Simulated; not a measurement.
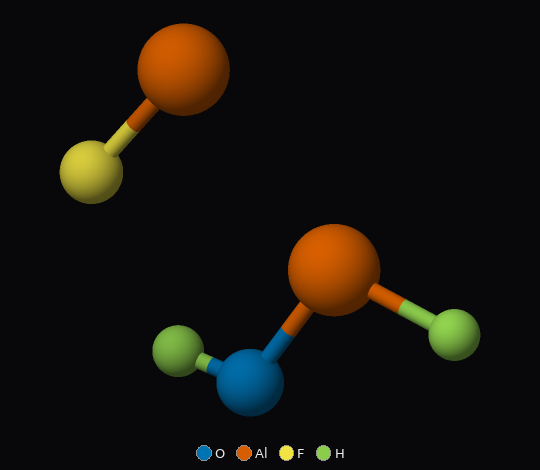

State: charge −1, singlet. The geometry was computed by an optimisation with PBE0-D4/def2-TZVPD. No frequency run is at hand to confirm it as a minimum. Level of theory: RHF-CCSD(T), frozen core/def2-TZVPPD.

### Estimate the T1 diagnostic.

0.017.

The CCSD(T)/def2-TZVPPD run behind this (6 atoms in its input) took 73 s of wall time on 2 threads of Arm Neoverse V2. The host was shared, so the time is rough. The program was a development build.
